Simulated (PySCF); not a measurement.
# Geometry relaxation of MgH2

System: MgH2.
Method: PW6B95/ma-def2-TZVP, RKS, dispersion D3(BJ) (PySCF 2.14.0).

The geometry comes from this level: GFN2-xTB.

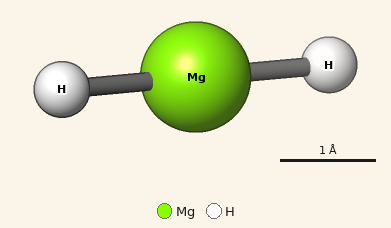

Fig. 1: The input geometry (ball-and-stick view, seen at a tilt). Sticks mark near contacts. Bond lengths as drawn: H–Mg 1.63 Å.

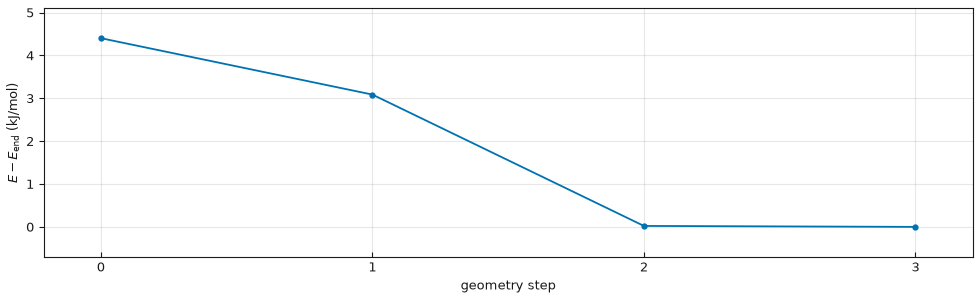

Fig. 2: Progress of the relaxation, step by step (steps are counted from 0).

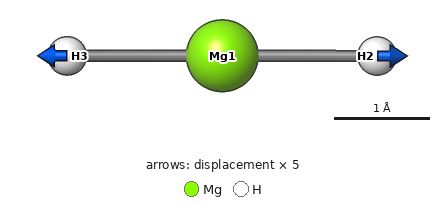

Fig. 3: The starting structure with the displacements as blue arrows, magnified 5 times (ball-and-stick view, seen at a tilt). The two geometries are laid on each other by the best rigid fit. H2 moves most after the best rigid fit: 0.067 Å. Largest moves by element: H 0.067 Å, Mg 0.002 Å. Among the contacts that change: Mg1–H2 1.630 → 1.698 Å. Over 3 geometry steps the energy falls by 4.40 kJ/mol. The largest force component goes from 0.74 to 0.017 eV/Å. (Atoms are counted from 1 in the order of the input.)

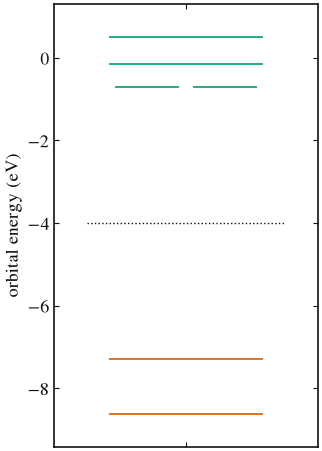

Fig. 4: Orbital energies near the frontier; the dotted line parts filled from empty levels, and levels within 0.02 eV of each other stand side by side. Highest filled −7.29 eV, lowest empty −0.70 eV, 6.59 eV apart.

The input and output of the run follow.

### Input file (job.py)
```python
import pyscf.grad
from pyscf import gto, dft
from pyscf import sgx
from ase.optimize import BFGS
from pyscf.pbc.tools.pyscf_ase import PySCF, ase_atoms_to_pyscf
from ase import Atoms

atoms = Atoms(['Mg', 'H', 'H'], positions=[
    [0.000850, 0.000480, 0.000960],
    [-0.017730, -0.021700, 1.630720],
    [0.016880, 0.021220, -1.631680],
])

mol = gto.M(
    atom=ase_atoms_to_pyscf(atoms),
    spin=0,
    max_memory=1860,
    basis='ma-def2-tzvp',
    verbose=0,
)

calc0 = dft.RKS(mol)
calc0.xc = 'pw6b95'
calc0 = sgx.sgx_fit(calc0, auxbasis='def2-universal-jfit')
calc0.disp = 'd3bj'
calc0.level_shift = 0.1
calc0.conv_tol = 1e-05
calc0.init_guess = 'vsap'
atoms.calc = PySCF(method=calc0)

opt = BFGS(atoms, trajectory='opt.traj')
converged = opt.run(fmax=0.02, steps=60)
print('converged:', converged)
print(atoms.get_positions().round(5))
e_ev = atoms.get_potential_energy()
print('energy %.6f eV' % e_ev)
```

Run as:
```bash
OMP_NUM_THREADS=1 python job.py
```

### Output
```
Step     Time          Energy          fmax
BFGS:    0 21:15:41    -5481.397159        0.739643
BFGS:    1 21:15:44    -5481.410798        0.608966
BFGS:    2 21:15:48    -5481.442563        0.065016
BFGS:    3 21:15:52    -5481.442795        0.016958
converged: True
[[ 7.80000e-04  4.50000e-04 -5.80000e-04]
 [-1.88000e-02 -2.30500e-02  1.69725e+00]
 [ 1.80100e-02  2.26000e-02 -1.69667e+00]]
energy -5481.442795 eV
```

### Trajectory as extended XYZ (Å, eV, eV/Å), 4 frames, from step=0 to step=3
```
3
Properties=species:S:1:pos:R:3:forces:R:3 step=0 energy=-5481.39716
Mg    0.0008    0.0005    0.0010   -0.0002   0.0001  -0.0327
H    -0.0177   -0.0217    1.6307   -0.0110  -0.0137   0.7394
H     0.0169    0.0212   -1.6317    0.0111   0.0136  -0.7067
3
Properties=species:S:1:pos:R:3:forces:R:3 step=1 energy=-5481.41080
Mg    0.0008    0.0005    0.0005   -0.0005  -0.0002  -0.0161
H    -0.0179   -0.0219    1.6413   -0.0096  -0.0120   0.6088
H     0.0170    0.0214   -1.6418    0.0100   0.0121  -0.5927
3
Properties=species:S:1:pos:R:3:forces:R:3 step=2 energy=-5481.44256
Mg    0.0008    0.0005   -0.0009   -0.0016  -0.0011   0.0251
H    -0.0187   -0.0229    1.6926   -0.0029  -0.0040   0.0396
H     0.0179    0.0224   -1.6917    0.0044   0.0051  -0.0647
3
Properties=species:S:1:pos:R:3:forces:R:3 step=3 energy=-5481.44280
Mg    0.0008    0.0004   -0.0006   -0.0015  -0.0010   0.0169
H    -0.0188   -0.0231    1.6972   -0.0024  -0.0033  -0.0039
H     0.0180    0.0226   -1.6967    0.0039   0.0043  -0.0130
```

### Summary

- outcome: converged
- total energy: −201.439309 hartree
- dispersion energy: −0.000355 hartree
- basis functions: 48
- HOMO: −7.29 eV
- LUMO: −0.70 eV
- dipole moment: 0.01 D
- hardware: 1 thread of Arm Neoverse V1, 24 GiB of memory available, shared host
- wall time: 17 s
- peak memory: 0.34 GiB

### Notes

Settings chosen away from the usual ones: tied set to false; shift set to 0.1; guess set to vsap (from minao); conv set to 1e-05.
